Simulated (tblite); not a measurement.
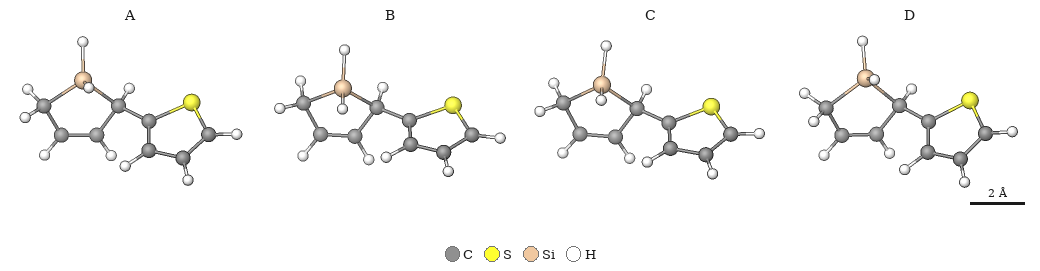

4 geometries from one relaxation of C₈H₁₀SSi, in shuffled order. Style: ball-and-stick. Shown at a tilt.

Level of theory: GFN2-xTB geometry optimisation, gas phase (tblite 0.8.0). 

Q: Put them in the order of the run, from the start to the converged end.

A: B, C, A, D. They are steps 0, 27, 59, 100, at +0.817 eV, +0.052 eV, +0.017 eV relative to the last. The largest move after the best rigid fit is that of an H atom, 1.18 Å. Largest moves by element: H 1.18 Å, S 0.60 Å, Si 0.46 Å, C 0.41 Å. Among the contacts that change: C–S 1.850 → 1.724 Å, C–C 1.348 → 1.414 Å, C–Si 1.870 → 1.929 Å, C–H 1.134 → 1.081 Å. Among the angles between lasting bonds that change: S–C–H 128.3° → 119.2°, Si–C–H 104.2° → 113.1°, H–C–H 114.7° → 106.1°. Among other motions, torsion angles change about C–Si by about 35°, C–Si by about 30°, C–C by about 25°. The energy falls by 0.817 eV in 100 geometry steps. Cost: 1.1 s on 1 thread of Arm Neoverse V1 (shared host).
